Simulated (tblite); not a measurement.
Run report: C5H13AlBF, geometry relaxation (part 1 of 3)

The run: geometry relaxation of C5H13AlBF. Method and program: GFN2-xTB geometry optimisation, gas phase (tblite 0.8.0).

It belongs to a series of runs on one base structure; here: B replaced by Al.

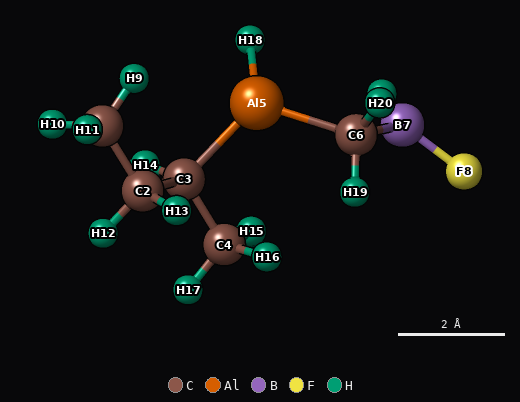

Figure 1. The starting structure (ball-and-stick view, seen at a tilt; atoms are numbered from 1 in the order of the input). Sticks mark near contacts. Bond lengths as drawn: Al–C 1.99 to 2.00 Å, Al–H 1.62 Å, B–C 1.59 Å, B–F 1.46 Å, B–H 1.16 Å, C–C 1.50 to 1.51 Å and C–H 1.09 to 1.14 Å.

## Input file
```
{"job": {"kind": "relax", "xc": "GFN2-xTB", "basis": "xTB"}, "charge": 0, "multiplicity": 1}
C     -2.635700     1.158000     0.421800
C     -1.967600    -0.186800     0.457800
C     -0.819600    -0.284200    -0.512200
C     -0.160600    -1.636100    -0.462500
Al     0.620700     1.035900    -0.125800
C      2.203900     0.357400     0.890300
B      3.447000     0.207400    -0.093600
F      4.463500    -0.776700     0.281300
H     -1.881300     1.942300     0.280000
H     -3.339000     1.150500    -0.465600
H     -3.234500     1.324100     1.350700
H     -2.727300    -0.943500     0.163100
H     -1.665900    -0.441400     1.514200
H     -1.240100    -0.112600    -1.535900
H      0.634500    -1.612700    -1.207800
H      0.340100    -1.785100     0.548000
H     -0.902200    -2.427500    -0.623900
H      0.994500     1.999500    -1.376300
H      1.953000    -0.651500     1.281900
H      2.468800     1.066400     1.699000
H      3.438800     0.633600    -1.175600
```

The first line tells a small driver script what to run in tblite; the rest is the geometry in Å.

Hardware: 1 CPU thread, shared host.

Run as:
```bash
OMP_NUM_THREADS=1 python <driver script> task.json out
```

## The program's output
```
step      E/eV     max force
  0    -662.41398    3.258
  1    -662.80637    1.965
  2    -662.94924    2.493
  3    -663.03199    0.764
  4    -663.10449    0.487
  5    -663.13432    0.467
  6    -663.15928    0.393
  7    -663.17836    0.269
  8    -663.19198    0.267
  9    -663.20264    0.231
 10    -663.21142    0.247
 11    -663.22227    0.240
 12    -663.23714    0.305
 13    -663.25716    0.405
 14    -663.28139    0.442
 15    -663.30714    0.423
 16    -663.33339    0.368
 17    -663.36307    0.490
 18    -663.39492    0.582
 19    -663.42316    0.437
 20    -663.44602    0.333
 21    -663.46570    0.293
 22    -663.48323    0.449
 23    -663.49368    0.373
 24    -663.50678    0.205
 25    -663.51306    0.147
 26    -663.51888    0.158
 27    -663.52537    0.253
 28    -663.53209    0.282
 29    -663.53819    0.227
 30    -663.54377    0.141
 31    -663.54868    0.137
 32    -663.55290    0.168
 33    -663.55718    0.166
 34    -663.56234    0.166
 35    -663.56865    0.194
 36    -663.57577    0.216
 37    -663.58298    0.267
 38    -663.58881    0.223
 39    -663.59384    0.177
 40    -663.59814    0.185
 41    -663.60382    0.173
 42    -663.60723    0.195
 43    -663.61190    0.150
 44    -663.61464    0.101
 45    -663.61682    0.117
 46    -663.61859    0.112
 47    -663.62022    0.091
 48    -663.62148    0.127
 49    -663.62255    0.069
 50    -663.62350    0.048
 51    -663.62416    0.058
 52    -663.62481    0.060
 53    -663.62554    0.069
 54    -663.62627    0.068
 55    -663.62697    0.066
 56    -663.62765    0.058
 57    -663.62837    0.059
 58    -663.62917    0.072
 59    -663.63006    0.076
 60    -663.63105    0.067
 61    -663.63215    0.086
 62    -663.63334    0.092
 63    -663.63450    0.090
 64    -663.63554    0.077
 65    -663.63647    0.085
 66    -663.63748    0.083
 67    -663.63859    0.075
 68    -663.63964    0.072
 69    -663.64068    0.064
 70    -663.64161    0.060
 71    -663.64251    0.057
 72    -663.64339    0.075
 73    -663.64416    0.069
 74    -663.64478    0.050
 75    -663.64521    0.058
 76    -663.64553    0.037
 77    -663.64579    0.035
 78    -663.64600    0.033
 79    -663.64613    0.027
 80    -663.64623    0.023
 81    -663.64634    0.024
 82    -663.64645    0.027
 83    -663.64656    0.026
 84    -663.64666    0.022
 85    -663.64676    0.026
 86    -663.64688    0.024
 87    -663.64702    0.033
 88    -663.64719    0.033
 89    -663.64732    0.023
 90    -663.64741    0.020
 91    -663.64749    0.020
 92    -663.64760    0.027
 93    -663.64774    0.032
 94    -663.64788    0.025
 95    -663.64798    0.020
 96    -663.64806    0.018
 97    -663.64813    0.018
 98    -663.64823    0.018
 99    -663.64832    0.018
100    -663.64838    0.018
101    -663.64842    0.016
102    -663.64845    0.015
103    -663.64849    0.015
104    -663.64852    0.011
105    -663.64854    0.009
```

## Trajectory as extended XYZ (Å, eV, eV/Å), 23 of the 106 frames kept, from step=0 to step=105
```
21
Properties=species:S:1:pos:R:3:forces:R:3 step=0 energy=-662.41398
C    -2.6357    1.1580    0.4218   -1.4540   0.1280  -0.3750
C    -1.9676   -0.1868    0.4578   -0.8610  -1.2650   0.9680
C    -0.8196   -0.2842   -0.5122   -0.2100   1.0060  -0.2710
C    -0.1606   -1.6361   -0.4625    0.6290  -0.3700   0.8710
Al    0.6207    1.0359   -0.1258    0.7360   0.0010  -1.2570
C     2.2039    0.3574    0.8903    0.3690   0.3250  -0.2760
B     3.4470    0.2074   -0.0936    0.9820  -2.3420   1.2590
F     4.4635   -0.7767    0.2813   -2.1430   2.2490  -0.9820
H    -1.8813    1.9423    0.2800   -0.0860   0.1210   0.1210
H    -3.3390    1.1505   -0.4656    0.7330   0.4390   0.9710
H    -3.2345    1.3241    1.3507    0.4710   0.1020  -0.8310
H    -2.7273   -0.9435    0.1631    0.2060   0.1230   0.3780
H    -1.6659   -0.4414    1.5142    0.0270   0.2000  -0.8780
H    -1.2401   -0.1126   -1.5359    0.2110  -0.1560   0.4140
H     0.6345   -1.6127   -1.2078   -0.0860  -0.5450  -0.0280
H     0.3401   -1.7851    0.5480   -0.7100  -0.0750  -1.1280
H    -0.9022   -2.4275   -0.6239    0.4520  -0.0300  -0.0570
H     0.9945    1.9995   -1.3763   -0.2720   0.0000   0.6370
H     1.9530   -0.6515    1.2819    0.4290   0.6020   0.4190
H     2.4688    1.0664    1.6990    0.0070  -0.5770   0.0690
H     3.4388    0.6336   -1.1756    0.5710   0.0640  -0.0220
21
Properties=species:S:1:pos:R:3:forces:R:3 step=5 energy=-663.13432
C    -2.6627    1.1523    0.4182   -0.2170   0.0600  -0.0220
C    -2.0094   -0.2124    0.4711    0.0240  -0.1080   0.0220
C    -0.8307   -0.2517   -0.4938    0.0370  -0.0990  -0.1730
C    -0.1557   -1.6250   -0.4600    0.0900  -0.1990   0.0530
Al    0.6974    1.0056   -0.2374   -0.0380  -0.3310  -0.0970
C     2.2142    0.3769    0.8757   -0.1500   0.0390   0.1620
B     3.4197    0.1461   -0.0857    0.3990  -0.2020   0.1340
F     4.3942   -0.6956    0.2400   -0.2030   0.0670  -0.0430
H    -1.9054    1.9324    0.2970    0.1070   0.0320   0.0760
H    -3.3261    1.1974   -0.4388   -0.0830   0.1560  -0.0680
H    -3.2320    1.3505    1.3179   -0.1460   0.0910   0.0830
H    -2.7443   -0.9758    0.1946    0.0030  -0.0380   0.1260
H    -1.6560   -0.4337    1.4813   -0.0150   0.0180   0.0330
H    -1.2331   -0.1239   -1.5129   -0.0690   0.0460  -0.0330
H     0.6323   -1.6695   -1.2117    0.0230  -0.0800  -0.0610
H     0.3062   -1.8031    0.5101   -0.0150  -0.0500   0.0350
H    -0.8620   -2.4337   -0.6319   -0.0870  -0.0840  -0.1130
H     0.9711    2.0275   -1.3310    0.0010   0.4110  -0.1130
H     1.9884   -0.5933    1.3353    0.0350  -0.0070   0.2450
H     2.4798    1.0227    1.7161    0.1250   0.0940   0.0500
H     3.5052    0.6232   -1.1451    0.1780   0.1820  -0.2960
21
Properties=species:S:1:pos:R:3:forces:R:3 step=10 energy=-663.21142
C    -2.6848    1.1597    0.4192    0.1030  -0.0450   0.0060
C    -2.0181   -0.2142    0.4709    0.0270   0.0400  -0.0490
C    -0.8385   -0.2792   -0.5135   -0.0170   0.0580   0.0080
C    -0.1561   -1.6614   -0.4685   -0.1470   0.0730  -0.0770
Al    0.7167    0.9608   -0.2945    0.0560   0.1160   0.0740
C     2.2204    0.3766    0.8943    0.0720   0.0170  -0.0990
B     3.4390    0.1539   -0.0868   -0.0290   0.0220   0.0250
F     4.3814   -0.7116    0.2373    0.0440  -0.0970  -0.0430
H    -1.9032    1.9235    0.3232   -0.0310   0.0070   0.0480
H    -3.3411    1.2424   -0.4454    0.0510   0.0000   0.0280
H    -3.2630    1.3702    1.3179   -0.0040  -0.0690  -0.0630
H    -2.7484   -0.9925    0.2291   -0.0470   0.0090   0.0070
H    -1.6564   -0.4224    1.4822    0.0210   0.0920  -0.0080
H    -1.2538   -0.1259   -1.5261   -0.0500  -0.1470  -0.0030
H     0.6376   -1.7048   -1.2208   -0.0450  -0.0670   0.0510
H     0.2966   -1.8250    0.5113   -0.0740  -0.0810  -0.0960
H    -0.8708   -2.4604   -0.6583    0.0080  -0.1070  -0.0090
H     0.9593    2.1116   -1.3238   -0.0480  -0.0380   0.1560
H     2.0063   -0.5777    1.4049    0.1050   0.1060   0.0010
H     2.5076    1.0448    1.7180   -0.0360   0.1000  -0.1990
H     3.5603    0.6487   -1.1617    0.0400   0.0110   0.2430
21
Properties=species:S:1:pos:R:3:forces:R:3 step=14 energy=-663.28139
C    -2.6833    1.1621    0.4188   -0.0820   0.0980  -0.0370
C    -2.0173   -0.2035    0.4629    0.0340  -0.1080   0.0280
C    -0.8585   -0.3059   -0.5510    0.0710  -0.0300  -0.0060
C    -0.2066   -1.7078   -0.5007    0.1510  -0.0170   0.0770
Al    0.7298    0.9649   -0.3091   -0.1980  -0.3750   0.1250
C     2.2683    0.3751    0.8812   -0.3070   0.1500   0.0370
B     3.4924    0.1598   -0.0610    0.0730  -0.3640   0.0280
F     4.3797   -0.7852    0.2190   -0.0470   0.0180  -0.0900
H    -1.9018    1.9220    0.3776    0.0780   0.1670  -0.0030
H    -3.3294    1.2872   -0.4444    0.1020  -0.0750  -0.2040
H    -3.3007    1.3492    1.2928    0.0310  -0.0770   0.1450
H    -2.7564   -0.9878    0.2711   -0.0190   0.0070  -0.0510
H    -1.6482   -0.3658    1.4801    0.1580  -0.0420  -0.0440
H    -1.3086   -0.1898   -1.5572    0.0670   0.0070   0.1320
H     0.6205   -1.7636   -1.2137   -0.1120   0.0000  -0.1620
H     0.2498   -1.8846    0.4738   -0.1520   0.0010   0.1080
H    -0.8966   -2.5346   -0.6988   -0.0210   0.2400  -0.0100
H     0.9267    2.1994   -1.2466   -0.0180  -0.0570   0.1530
H     2.0697   -0.5274    1.4851    0.0970   0.1670  -0.0670
H     2.5242    1.1486    1.6196   -0.1000   0.0990  -0.1210
H     3.6373    0.7047   -1.0905    0.1970   0.1910  -0.0360
21
Properties=species:S:1:pos:R:3:forces:R:3 step=19 energy=-663.42316
C    -2.6720    1.1822    0.4107    0.1640  -0.1500   0.0080
C    -2.0051   -0.1933    0.4569    0.0810   0.0290  -0.0190
C    -0.8828   -0.3619   -0.5888   -0.0370   0.0330   0.0120
C    -0.2516   -1.7726   -0.5298   -0.1590   0.0090  -0.0130
Al    0.6803    0.8817   -0.2859    0.2040   0.1300  -0.0430
C     2.2967    0.4068    0.8437    0.2360  -0.1440  -0.0600
B     3.5502    0.1109   -0.0450   -0.0340   0.4240  -0.0980
F     4.3621   -0.9180    0.1607   -0.2920   0.0160  -0.0310
H    -1.9009    1.9646    0.4579   -0.1040  -0.1050  -0.0300
H    -3.2506    1.3180   -0.5036    0.0830  -0.0080   0.1140
H    -3.3293    1.2809    1.2769    0.0050   0.1270  -0.1890
H    -2.7668   -0.9674    0.3138    0.0340   0.0030   0.0850
H    -1.5725   -0.3047    1.4554   -0.0170  -0.1860   0.0470
H    -1.3670   -0.2844   -1.5712    0.0350   0.1600  -0.1350
H     0.5593   -1.8496   -1.2606    0.0460   0.0340   0.1580
H     0.1312   -1.9784    0.4677    0.1770   0.0150   0.0030
H    -0.9653   -2.5597   -0.7650   -0.1970  -0.0120   0.0020
H     0.8580    2.2584   -1.0294   -0.1070  -0.2040   0.1490
H     2.1884   -0.3823    1.5925   -0.1830   0.0250   0.1730
H     2.4925    1.3497    1.3865   -0.1060  -0.0880  -0.1590
H     3.8364    0.8361   -0.9345    0.1690  -0.1100   0.0250
21
Properties=species:S:1:pos:R:3:forces:R:3 step=24 energy=-663.50678
C    -2.6426    1.1710    0.4074   -0.0580   0.0860   0.0120
C    -1.9824   -0.1984    0.4592   -0.0270  -0.0050   0.0450
C    -0.8902   -0.3795   -0.6095    0.0560  -0.0030   0.0100
C    -0.2992   -1.8042   -0.5408    0.0200  -0.0230  -0.0220
Al    0.6947    0.8315   -0.2787   -0.0630  -0.1200   0.0800
C     2.3343    0.4100    0.8262   -0.0800   0.1650  -0.0290
B     3.5805    0.1443   -0.0496    0.1190  -0.1020   0.1320
F     4.2741   -0.9775    0.1087   -0.0500  -0.0550  -0.1330
H    -1.9074    1.9727    0.4929    0.1960  -0.0380  -0.0020
H    -3.1832    1.3245   -0.5226    0.0030  -0.0860  -0.0650
H    -3.3448    1.2743    1.2310   -0.0690   0.0320   0.0210
H    -2.7629   -0.9601    0.3543    0.0610  -0.0540  -0.0340
H    -1.5286   -0.3251    1.4483   -0.0170  -0.0580   0.0260
H    -1.3780   -0.2874   -1.5949    0.0670   0.1180   0.0590
H     0.5283   -1.8908   -1.2506   -0.0040  -0.0610   0.0080
H     0.0966   -2.0207    0.4560   -0.0660   0.0260  -0.0960
H    -1.0446   -2.5599   -0.7929    0.0090  -0.0160   0.0910
H     0.7934    2.2461   -0.8743   -0.0320   0.1320  -0.0690
H     2.2146   -0.2807    1.6708    0.0250   0.0460  -0.1300
H     2.4390    1.4319    1.2243   -0.0820   0.0470   0.0700
H     3.9994    0.8950   -0.8561   -0.0080  -0.0290   0.0240
21
Properties=species:S:1:pos:R:3:forces:R:3 step=29 energy=-663.53819
C    -2.6300    1.1724    0.4090    0.0480  -0.1110  -0.0170
C    -1.9771   -0.2035    0.4712    0.0120  -0.1000  -0.0130
C    -0.8855   -0.3832   -0.6022    0.0380   0.0040   0.0170
C    -0.3181   -1.8164   -0.5516    0.0130   0.0030   0.0440
Al    0.6870    0.8126   -0.2622    0.0370   0.2170  -0.0550
C     2.3467    0.4456    0.8103    0.0160   0.0240   0.0840
B     3.6079    0.1531   -0.0288   -0.0270  -0.0600  -0.1100
F     4.2183   -1.0239    0.0520   -0.0550  -0.0390   0.0030
H    -1.8650    1.9518    0.4979   -0.0520  -0.0560  -0.0120
H    -3.1469    1.2993   -0.5406    0.0610   0.0420   0.0110
H    -3.3600    1.2917    1.2096    0.0900   0.0320  -0.0190
H    -2.7443   -0.9741    0.3555   -0.0800  -0.0280  -0.0370
H    -1.5210   -0.3570    1.4563   -0.0470   0.0680   0.0300
H    -1.3564   -0.2394   -1.5885   -0.0150   0.0030   0.0460
H     0.5165   -1.9243   -1.2498   -0.1030  -0.0420  -0.0750
H     0.0766   -2.0272    0.4421    0.0010  -0.0280   0.0790
H    -1.0799   -2.5632   -0.7758    0.0210  -0.0200  -0.0370
H     0.7524    2.2549   -0.8315   -0.0540  -0.0050  -0.0230
H     2.2188   -0.2307    1.6619   -0.0150  -0.0180  -0.0130
H     2.3881    1.4781    1.1894    0.0450   0.0650   0.0670
H     4.0629    0.9003   -0.8153    0.0650   0.0480   0.0300
21
Properties=species:S:1:pos:R:3:forces:R:3 step=33 energy=-663.55718
C    -2.6194    1.1546    0.4055    0.0140   0.0490  -0.0310
C    -1.9788   -0.2244    0.4761    0.0050   0.0440  -0.0010
C    -0.8744   -0.3863   -0.5889    0.0170  -0.0210   0.0310
C    -0.3228   -1.8264   -0.5502   -0.0190  -0.0210   0.0040
Al    0.6937    0.8433   -0.2726   -0.0330  -0.0870   0.1380
C     2.3593    0.4771    0.8144   -0.0310   0.0070  -0.0790
B     3.6096    0.1497   -0.0356   -0.0490   0.0640   0.0390
F     4.1734   -1.0539    0.0193   -0.1220   0.0310  -0.0010
H    -1.8456    1.9212    0.4986    0.0630   0.0220  -0.0090
H    -3.1201    1.2988   -0.5484    0.0070  -0.0140  -0.0500
H    -3.3511    1.3118    1.1961    0.0380  -0.0870   0.0250
H    -2.7487   -0.9941    0.3484    0.0330   0.0240  -0.0140
H    -1.5345   -0.3604    1.4681   -0.0520  -0.0450   0.0160
H    -1.3465   -0.2106   -1.5713    0.0170  -0.0880   0.0240
H     0.4917   -1.9571   -1.2673   -0.0080   0.0390   0.0250
H     0.0671   -2.0373    0.4475    0.0520  -0.0410  -0.0520
H    -1.0879   -2.5720   -0.7722   -0.0540   0.0510   0.0100
H     0.7183    2.2803   -0.8302   -0.0290   0.0910  -0.0790
H     2.2174   -0.2097    1.6545   -0.0500  -0.0100  -0.0050
H     2.3827    1.5079    1.2057    0.1520  -0.0220   0.0060
H     4.1077    0.9044   -0.7887    0.0500   0.0140   0.0040
21
Properties=species:S:1:pos:R:3:forces:R:3 step=38 energy=-663.58881
C    -2.5809    1.1383    0.3874   -0.0080   0.0370   0.0460
C    -1.9743   -0.2483    0.4888   -0.0100  -0.0080   0.0050
C    -0.8451   -0.3943   -0.5421    0.0270  -0.0350  -0.0170
C    -0.3337   -1.8425   -0.5388    0.0490  -0.0080  -0.0150
Al    0.6725    0.8932   -0.2235   -0.0590   0.1200  -0.1780
C     2.3604    0.5374    0.8052   -0.0440   0.0930   0.0970
B     3.5944    0.1743   -0.0443    0.1020  -0.1530  -0.0450
F     4.0234   -1.0902   -0.0402   -0.0560   0.1790  -0.0750
H    -1.7791    1.8794    0.4790   -0.0100   0.0570  -0.0050
H    -3.0598    1.2734   -0.5809   -0.0170   0.0360   0.0720
H    -3.3061    1.3092    1.1783   -0.0730   0.0550  -0.0230
H    -2.7393   -1.0115    0.3151   -0.0600   0.0220  -0.0030
H    -1.5856   -0.4050    1.5006    0.0210  -0.0100  -0.0110
H    -1.3028   -0.1869   -1.5260    0.0330  -0.0680  -0.0270
H     0.4457   -1.9825   -1.2875    0.0450  -0.0090  -0.0140
H     0.0901   -2.0708    0.4398    0.0080  -0.1170  -0.0480
H    -1.1387   -2.5500   -0.7462    0.0260  -0.0010   0.0500
H     0.6410    2.3204   -0.8664   -0.0280  -0.1310   0.0700
H     2.1716   -0.1861    1.6113    0.0310   0.0660  -0.0470
H     2.4381    1.5455    1.2424    0.1010  -0.0290   0.0310
H     4.1993    0.9137   -0.7429   -0.0790  -0.0970   0.1380
21
Properties=species:S:1:pos:R:3:forces:R:3 step=43 energy=-663.61190
C    -2.5622    1.1413    0.3885   -0.0030  -0.0050  -0.0030
C    -1.9732   -0.2578    0.4915   -0.0110   0.0580  -0.0020
C    -0.8278   -0.4157   -0.5286   -0.0830  -0.0170   0.0100
C    -0.3349   -1.8704   -0.5419   -0.0170  -0.0400   0.0110
Al    0.6582    0.9212   -0.2365    0.0250  -0.0860   0.1200
C     2.3589    0.5943    0.8005    0.1000   0.0100  -0.0220
B     3.5860    0.1758   -0.0437    0.0080  -0.0280   0.0220
F     3.9306   -1.1094   -0.1036   -0.0510   0.1020  -0.0500
H    -1.7536    1.8774    0.4864   -0.0690  -0.0090   0.0540
H    -3.0277    1.2881   -0.5843   -0.0010   0.0030   0.0160
H    -3.3088    1.3187    1.1605    0.0460   0.0380  -0.0070
H    -2.7540   -1.0076    0.3084    0.0550   0.0780  -0.0110
H    -1.6016   -0.4205    1.5094    0.0220  -0.0150  -0.0530
H    -1.2839   -0.2200   -1.5170    0.0260  -0.0010  -0.0280
H     0.4272   -2.0150   -1.3065    0.0160  -0.0190  -0.0300
H     0.0969   -2.1444    0.4183    0.0580   0.0100   0.0550
H    -1.1645   -2.5515   -0.7360    0.0290  -0.0520  -0.0460
H     0.5764    2.3410   -0.8480   -0.0280   0.0140  -0.0470
H     2.1698   -0.1303    1.6029   -0.0850   0.0250  -0.0090
H     2.5137    1.5859    1.2490   -0.0190  -0.0020   0.0070
H     4.2653    0.9159   -0.6605   -0.0190  -0.0620   0.0130
21
Properties=species:S:1:pos:R:3:forces:R:3 step=48 energy=-663.62148
C    -2.5483    1.1428    0.3893    0.0040   0.0340   0.0000
C    -1.9703   -0.2586    0.4930    0.0110  -0.0230  -0.0230
C    -0.8198   -0.4311   -0.5172    0.0700  -0.0070  -0.0190
C    -0.3377   -1.8926   -0.5387    0.0200  -0.0020  -0.0090
Al    0.6547    0.9229   -0.2140   -0.0150   0.0180  -0.0360
C     2.3752    0.6346    0.8001   -0.0680   0.0020   0.0070
B     3.5847    0.1806   -0.0421   -0.0410   0.0930   0.0400
F     3.8481   -1.1135   -0.1664   -0.0050  -0.1210  -0.0390
H    -1.7432    1.8753    0.5025    0.0530   0.0530   0.0080
H    -3.0016    1.2897   -0.5879   -0.0010   0.0290  -0.0260
H    -3.3000    1.3399    1.1488   -0.0240  -0.0530   0.0570
H    -2.7554   -0.9941    0.2964   -0.0510  -0.0340  -0.0150
H    -1.6036   -0.4429    1.5072    0.0010   0.0360   0.0210
H    -1.2559   -0.2241   -1.5135    0.0010  -0.0060   0.0100
H     0.4111   -2.0401   -1.3176    0.0020   0.0160   0.0030
H     0.1139   -2.1782    0.4118   -0.0310   0.0370  -0.0080
H    -1.1733   -2.5669   -0.7338    0.0290  -0.0350   0.0170
H     0.5218    2.3400   -0.8448   -0.0040  -0.0610   0.0030
H     2.1360   -0.0885    1.5907   -0.0050  -0.0160   0.0410
H     2.5408    1.6186    1.2568    0.0020   0.0140   0.0170
H     4.3139    0.9031   -0.6117    0.0520   0.0260  -0.0480
```

The GFN2-xTB geometry optimisation behind this (21 atoms in its input) needed 1.6 s of wall time on one thread of Arm Neoverse N1, with a peak memory of 0.18 GiB. The machine was shared, so the time is rough.
